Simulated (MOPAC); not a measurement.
# Run report: C2H8Si, geometry relaxation (part 1 of 2)

System: C2H8Si.
Method: PM7, closed shell, dispersion built in (MOPAC 23.2.5).

The atoms were displaced at random from an optimised geometry.

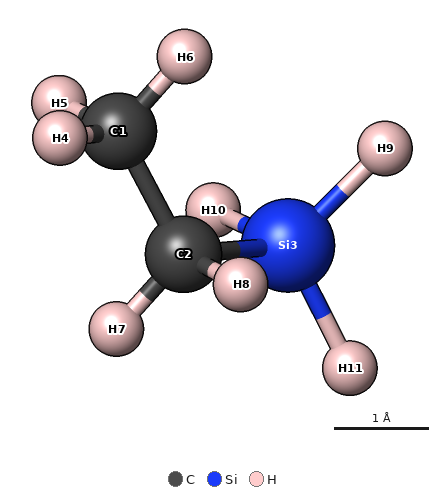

*The structure as given in the input (ball-and-stick view, seen at a tilt; atoms are numbered from 1 in the order of the input).*

Bond lengths as drawn: C–C 1.53 Å, C–H 1.09 to 1.11 Å, C–Si 1.88 Å and H–Si 1.49 to 1.50 Å.

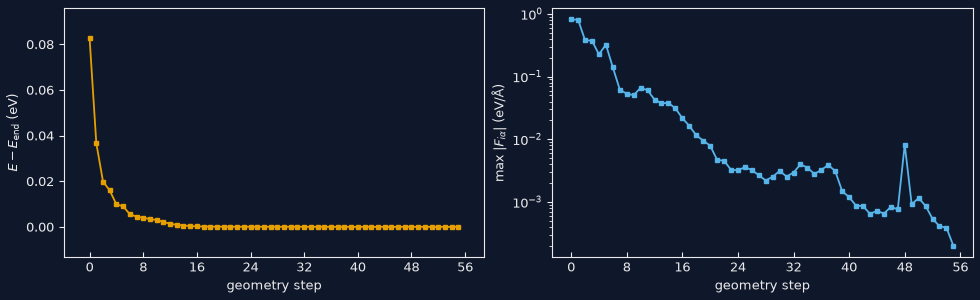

*Progress of the relaxation, step by step (steps are counted from 0).*

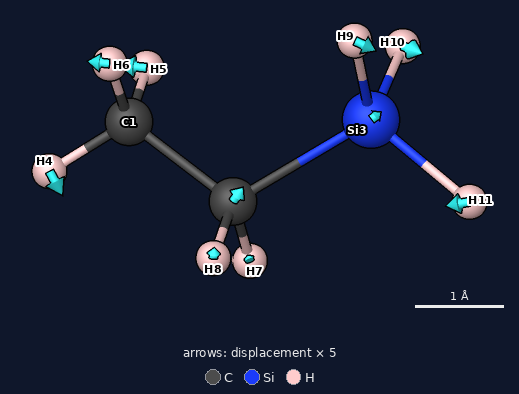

*The starting structure with the displacements as teal arrows, magnified 5 times (ball-and-stick view, seen at a tilt). The two geometries are laid on each other by the best rigid fit.*

H5 moves most after the best rigid fit: 0.071 Å. Largest moves by element: H 0.071 Å, C 0.046 Å, Si 0.032 Å. Distances before and after: Si3–H11 1.499 → 1.455 Å, Si3–H10 1.493 → 1.454 Å, C2–H7 1.093 → 1.118 Å, C1–H4 1.089 → 1.101 Å. Among the angles that change: C2–C1–H5 110.2° → 113.4°, C1–C2–H7 111.4° → 108.7°, C2–Si3–H11 111.1° → 108.5°. The energy falls by 0.083 eV in 55 geometry steps. The largest force component goes from 0.82 to 0.0002 eV/Å. (Atoms are counted from 1 in the order of the input.)

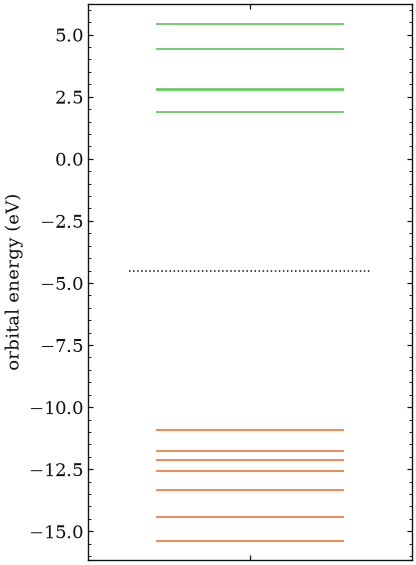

*Orbital energies near the frontier; the dotted line parts filled from empty levels, and levels within 0.02 eV of each other stand side by side.*

Highest filled −10.93 eV, lowest empty 1.89 eV, 12.82 eV apart.

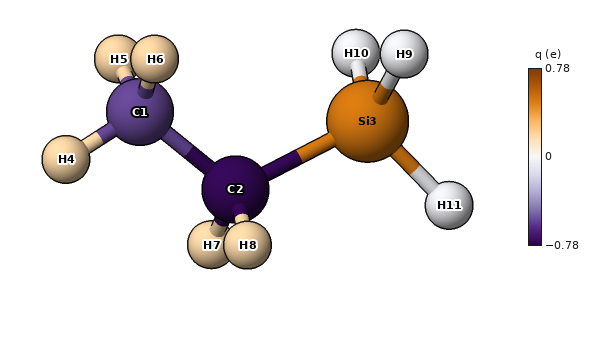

*Mulliken charges, as the colour of each atom (ball-and-stick view, seen at a tilt; atoms are numbered from 1 in the order of the input).*

By element: C −0.74 to −0.55, Si +0.50 and H −0.04 to +0.18 e.

The input that produced these results follows, with the program's output.

**Input (input.mop)**
```
PM7 CYCLES=300 GNORM=0.02 PRECISE DISP MULLIK AUX(PRECISION=9) THREADS=1


C -0.825036 1 1.068461 1 -0.422444 1
C -0.539224 1 -0.417332 1 -0.198464 1
Si 1.149790 1 -0.747349 1 0.546457 1
H -1.819359 1 1.238057 1 -0.834146 1
H -0.091715 1 1.495817 1 -1.122785 1
H -0.777656 1 1.639409 1 0.504107 1
H -0.616437 1 -0.982891 1 -1.130042 1
H -1.304524 1 -0.853289 1 0.479520 1
H 1.292430 1 -0.045541 1 1.848972 1
H 2.207315 1 -0.223962 1 -0.367680 1
H 1.371460 1 -2.215956 1 0.752531 1
```

Command:
```bash
mopac input.mop
```

**What the program printed**
```
MOPAC v23.2.5
PM7 CALCULATION RESULTS

 *  PM7        - The PM7 Hamiltonian to be used
 *  PRECISE    - TIGHTER CRITERIA TO BE USED
 *  THREADS=1  - MULTI-THREADING NOT USED
 *  CYCLES=    - DO A MAXIMUM OF 300 STEPS
 *  GNORM      - EXIT WHEN GRADIENT NORM DROPS BELOW 0.020
 *  AUX        - OUTPUT AUXILIARY INFORMATION
 *  DISP       - PRINT DISPERSION AND HYDROGEN BOND ENERGIES
 *  MULLIK     - THE MULLIKEN ANALYSIS TO BE PERFORMED
PM7 CYCLES=300 GNORM=0.02 PRECISE DISP MULLIK AUX(PRECISION=9) THREADS=1

   ATOM   CHEMICAL          X               Y               Z
  NUMBER   SYMBOL      (ANGSTROMS)     (ANGSTROMS)     (ANGSTROMS)

     1       C         -0.82503600  *   1.06846100  *  -0.42244400  *
     2       C         -0.53922400  *  -0.41733200  *  -0.19846400  *
     3      Si          1.14979000  *  -0.74734900  *   0.54645700  *
     4       H         -1.81935900  *   1.23805700  *  -0.83414600  *
     5       H         -0.09171500  *   1.49581700  *  -1.12278500  *
     6       H         -0.77765600  *   1.63940900  *   0.50410700  *
     7       H         -0.61643700  *  -0.98289100  *  -1.13004200  *
     8       H         -1.30452400  *  -0.85328900  *   0.47952000  *
     9       H          1.29243000  *  -0.04554100  *   1.84897200  *
    10       H          2.20731500  *  -0.22396200  *  -0.36768000  *
    11       H          1.37146000  *  -2.21595600  *   0.75253100  *

          CARTESIAN COORDINATES

    NO.       ATOM           X           Y           Z

     1         C         -0.8250      1.0685     -0.4224
     2         C         -0.5392     -0.4173     -0.1985
     3        Si          1.1498     -0.7473      0.5465
     4         H         -1.8194      1.2381     -0.8341
     5         H         -0.0917      1.4958     -1.1228
     6         H         -0.7777      1.6394      0.5041
     7         H         -0.6164     -0.9829     -1.1300
     8         H         -1.3045     -0.8533      0.4795
     9         H          1.2924     -0.0455      1.8490
    10         H          2.2073     -0.2240     -0.3677
    11         H          1.3715     -2.2160      0.7525

           Empirical Formula: C2 H8 Si  =    11 atoms

      MOLECULAR POINT GROUP   :   Cs

      RHF CALCULATION, NO. OF DOUBLY OCCUPIED LEVELS = 10

          Geometry optimization using EF

          DIAGONAL MATRIX USED AS START HESSIAN

 CYCLE:     1 TIME:   0.008 TIME LEFT:  2.00D  GRAD.:    45.026 HEAT: -6.976341
 CYCLE:     2 TIME:   0.008 TIME LEFT:  2.00D  GRAD.:    32.327 HEAT: -8.036290
 CYCLE:     3 TIME:   0.000 TIME LEFT:  2.00D  GRAD.:    18.825 HEAT: -8.423894
 CYCLE:     4 TIME:   0.000 TIME LEFT:  2.00D  GRAD.:    18.563 HEAT: -8.514511
 CYCLE:     5 TIME:   0.008 TIME LEFT:  2.00D  GRAD.:    11.916 HEAT: -8.654762
 CYCLE:     6 TIME:   0.000 TIME LEFT:  2.00D  GRAD.:    13.271 HEAT: -8.674011
 CYCLE:     7 TIME:   0.008 TIME LEFT:  2.00D  GRAD.:     5.705 HEAT: -8.754759
 CYCLE:     8 TIME:   0.000 TIME LEFT:  2.00D  GRAD.:     3.836 HEAT: -8.778027
 CYCLE:     9 TIME:   0.000 TIME LEFT:  2.00D  GRAD.:     2.893 HEAT: -8.790843
 CYCLE:    10 TIME:   0.008 TIME LEFT:  2.00D  GRAD.:     2.806 HEAT: -8.802116
 CYCLE:    11 TIME:   0.000 TIME LEFT:  2.00D  GRAD.:     3.097 HEAT: -8.813435
 CYCLE:    12 TIME:   0.000 TIME LEFT:  2.00D  GRAD.:     2.958 HEAT: -8.831535
 CYCLE:    13 TIME:   0.008 TIME LEFT:  2.00D  GRAD.:     2.584 HEAT: -8.850833
 CYCLE:    14 TIME:   0.000 TIME LEFT:  2.00D  GRAD.:     1.922 HEAT: -8.861001
 CYCLE:    15 TIME:   0.000 TIME LEFT:  2.00D  GRAD.:     1.688 HEAT: -8.868597
 CYCLE:    16 TIME:   0.008 TIME LEFT:  2.00D  GRAD.:     1.368 HEAT: -8.873973
 CYCLE:    17 TIME:   0.000 TIME LEFT:  2.00D  GRAD.:     0.992 HEAT: -8.877020
 CYCLE:    18 TIME:   0.000 TIME LEFT:  2.00D  GRAD.:     0.782 HEAT: -8.878834
 CYCLE:    19 TIME:   0.008 TIME LEFT:  2.00D  GRAD.:     0.580 HEAT: -8.879867
 CYCLE:    20 TIME:   0.000 TIME LEFT:  2.00D  GRAD.:     0.402 HEAT: -8.880410
 CYCLE:    21 TIME:   0.008 TIME LEFT:  2.00D  GRAD.:     0.368 HEAT: -8.880739
 CYCLE:    22 TIME:   0.000 TIME LEFT:  2.00D  GRAD.:     0.279 HEAT: -8.880964
 CYCLE:    23 TIME:   0.000 TIME LEFT:  2.00D  GRAD.:     0.213 HEAT: -8.881095
 CYCLE:    24 TIME:   0.008 TIME LEFT:  2.00D  GRAD.:     0.170 HEAT: -8.881173
 CYCLE:    25 TIME:   0.000 TIME LEFT:  2.00D  GRAD.:     0.162 HEAT: -8.881244
 CYCLE:    26 TIME:   0.000 TIME LEFT:  2.00D  GRAD.:     0.171 HEAT: -8.881315
 CYCLE:    27 TIME:   0.008 TIME LEFT:  2.00D  GRAD.:     0.160 HEAT: -8.881378
 CYCLE:    28 TIME:   0.000 TIME LEFT:  2.00D  GRAD.:     0.141 HEAT: -8.881433
 CYCLE:    29 TIME:   0.000 TIME LEFT:  2.00D  GRAD.:     0.151 HEAT: -8.881507
 CYCLE:    30 TIME:   0.008 TIME LEFT:  2.00D  GRAD.:     0.177 HEAT: -8.881568
 CYCLE:    31 TIME:   0.000 TIME LEFT:  2.00D  GRAD.:     0.163 HEAT: -8.881620
 CYCLE:    32 TIME:   0.000 TIME LEFT:  2.00D  GRAD.:     0.137 HEAT: -8.881683
 CYCLE:    33 TIME:   0.000 TIME LEFT:  2.00D  GRAD.:     0.151 HEAT: -8.881724
 CYCLE:    34 TIME:   0.008 TIME LEFT:  2.00D  GRAD.:     0.204 HEAT: -8.881838
 CYCLE:    35 TIME:   0.000 TIME LEFT:  2.00D  GRAD.:     0.185 HEAT: -8.881902
 CYCLE:    36 TIME:   0.000 TIME LEFT:  2.00D  GRAD.:     0.183 HEAT: -8.882024
 CYCLE:    37 TIME:   0.008 TIME LEFT:  2.00D  GRAD.:     0.164 HEAT: -8.882093
 CYCLE:    38 TIME:   0.000 TIME LEFT:  2.00D  GRAD.:     0.162 HEAT: -8.882232
 CYCLE:    39 TIME:   0.008 TIME LEFT:  2.00D  GRAD.:     0.120 HEAT: -8.882266
 CYCLE:    40 TIME:   0.000 TIME LEFT:  2.00D  GRAD.:     0.082 HEAT: -8.882312
 CYCLE:    41 TIME:   0.000 TIME LEFT:  2.00D  GRAD.:     0.047 HEAT: -8.882322
 CYCLE:    42 TIME:   0.008 TIME LEFT:  2.00D  GRAD.:     0.039 HEAT: -8.882328
 CYCLE:    43 TIME:   0.000 TIME LEFT:  2.00D  GRAD.:     0.034 HEAT: -8.882330
 CYCLE:    44 TIME:   0.000 TIME LEFT:  2.00D  GRAD.:     0.044 HEAT: -8.882334
 CYCLE:    45 TIME:   0.008 TIME LEFT:  2.00D  GRAD.:     0.028 HEAT: -8.882337
 CYCLE:    46 TIME:   0.000 TIME LEFT:  2.00D  GRAD.:     0.025 HEAT: -8.882340
 CYCLE:    47 TIME:   0.000 TIME LEFT:  2.00D  GRAD.:     0.034 HEAT: -8.882346
 CYCLE:    48 TIME:   0.000 TIME LEFT:  2.00D  GRAD.:     0.032 HEAT: -8.882349
 CYCLE:    49 TIME:   0.008 TIME LEFT:  2.00D  GRAD.:     0.441 HEAT: -8.881320
 CYCLE:    50 TIME:   0.000 TIME LEFT:  2.00D  GRAD.:     0.038 HEAT: -8.882365
 CYCLE:    51 TIME:   0.000 TIME LEFT:  2.00D  GRAD.:     0.046 HEAT: -8.882368
 CYCLE:    52 TIME:   0.008 TIME LEFT:  2.00D  GRAD.:     0.037 HEAT: -8.882371
 CYCLE:    53 TIME:   0.000 TIME LEFT:  2.00D  GRAD.:     0.031 HEAT: -8.882380
 CYCLE:    54 TIME:   0.008 TIME LEFT:  2.00D  GRAD.:     0.028 HEAT: -8.882387
 CYCLE:    55 TIME:   0.000 TIME LEFT:  2.00D  GRAD.:     0.022 HEAT: -8.882399
 CYCLE:    56 TIME:   0.000 TIME LEFT:  2.00D  GRAD.:     0.015 HEAT: -8.882400

     GRADIENT =  0.01477 IS LESS THAN CUTOFF =  0.02000

 -------------------------------------------------------------------------------
 PM7 CYCLES=300 GNORM=0.02 PRECISE DISP MULLIK AUX(PRECISION=9) THREADS=1

     GEOMETRY OPTIMISED USING EIGENVECTOR FOLLOWING (EF).
     SCF FIELD WAS ACHIEVED

                              PM7 CALCULATION

          FINAL HEAT OF FORMATION =         -8.88240 KCAL/MOL =     -37.16396 KJ/MOL

          TOTAL ENERGY            =     -10490.27896 KCAL/MOL = ELECTRONIC ENERGY + CORE-CORE REPULSION
          ENERGY OF ATOMS         =      10481.62432 KCAL/MOL
                              SUM =         -8.65464 KCAL/MOL
          DISPERSION ENERGY       =         -0.22776 KCAL/MOL
                              SUM =         -8.88240 KCAL/MOL = FINAL HEAT OF FORMATION

          TOTAL ENERGY            =       -454.90155 EV
          ELECTRONIC ENERGY       =      -1510.24945 EV
          CORE-CORE REPULSION     =       1055.34790 EV
          COSMO AREA              =        114.64 SQUARE ANGSTROMS
          COSMO VOLUME            =        103.68 CUBIC ANGSTROMS

          GRADIENT NORM           =          0.01477          =       0.00445 PER ATOM
          IONIZATION POTENTIAL    =         10.925386 EV
          HOMO LUMO ENERGIES (EV) =        -10.925  1.889
          NO. OF FILLED LEVELS    =         10
          MOLECULAR WEIGHT        =         60.1707         POINT GROUP:  Cs

          MOLECULAR DIMENSIONS (Angstroms)

            Atom       Atom       Distance
            H    11    H     4     4.87076
            H     7    H     9     3.27957
            H     8    H    10     3.21151

          SCF CALCULATIONS        =         59

          WALL-CLOCK TIME         =      0.164 SECONDS
          COMPUTATION TIME        =      0.108 SECONDS

   ATOM   CHEMICAL          X               Y               Z
  NUMBER   SYMBOL      (ANGSTROMS)     (ANGSTROMS)     (ANGSTROMS)

     1       C         -0.82885096  *   1.07199119  *  -0.42828434  *
     2       C         -0.51414001  *  -0.40808541  *  -0.17905055  *
     3      Si          1.16719065  *  -0.75221890  *   0.55042303  *
     4       H         -1.83807498  *   1.17567306  *  -0.85585295  *
     5       H         -0.14518227  *   1.54798873  *  -1.14502191  *
     6       H         -0.82355767  *   1.67888586  *   0.48786256  *
     7       H         -0.62118243  *  -0.96549924  *  -1.14261789  *
     8       H         -1.30252651  *  -0.83561619  *   0.48899475  *
     9       H          1.30303003  *  -0.10312751  *   1.84406276  *
    10       H          2.21443171  *  -0.27551302  *  -0.33799613  *
    11       H          1.30929974  *  -2.18954711  *   0.72325462  *

                             CARTESIAN COORDINATES
```
